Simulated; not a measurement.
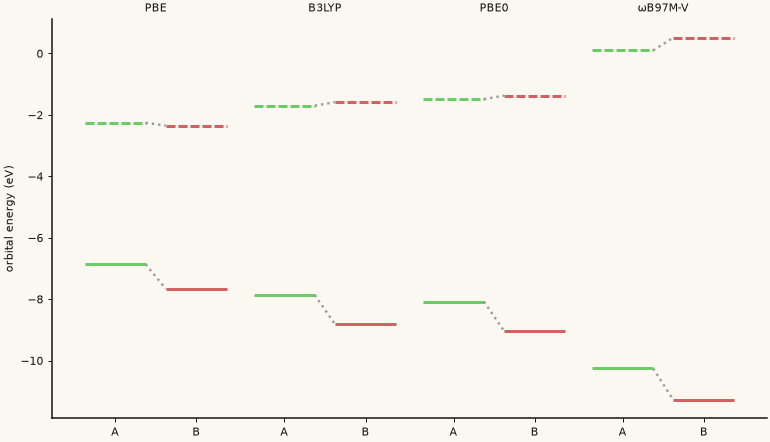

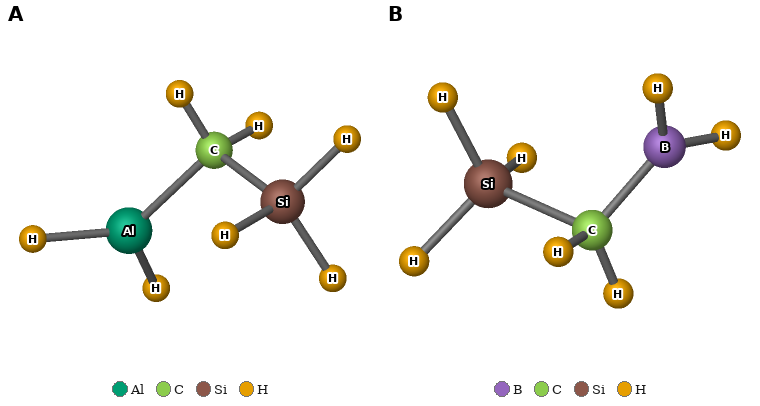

One change: A, CH₇AlSi (SMILES [AlH2][CH2][SiH3]), becomes B, CH₇BSi (SMILES BC[SiH3]). AlH₂ on C is replaced by BH₂. HOMO (solid) and LUMO (dashed) computed in def2-TZVPP at PBE0-D4/def2-TZVP geometries, both minima by their frequencies, gas phase. Empty levels above zero depend strongly on the basis.

Q: What does the change do to HOMO and LUMO?

A: PBE: the HOMO falls by 0.80 eV, the LUMO falls by 0.09 eV, and the separation goes from 4.61 to 5.32 eV. B3LYP: the HOMO falls by 0.96 eV, the LUMO rises by 0.11 eV, and the separation goes from 6.17 to 7.24 eV. PBE0: the HOMO falls by 0.97 eV, the LUMO rises by 0.12 eV, and the separation goes from 6.59 to 7.68 eV. ωB97M-V: the HOMO falls by 1.03 eV, the LUMO rises by 0.42 eV, and the separation goes from 10.36 to 11.81 eV.

Q: Do the functionals agree on the effect?

A: Not on every direction; the HOMO shift lies between −1.03 and −0.80 eV and the LUMO shift between −0.09 and 0.42 eV, while the separations themselves differ by up to 6.5 eV between functionals.
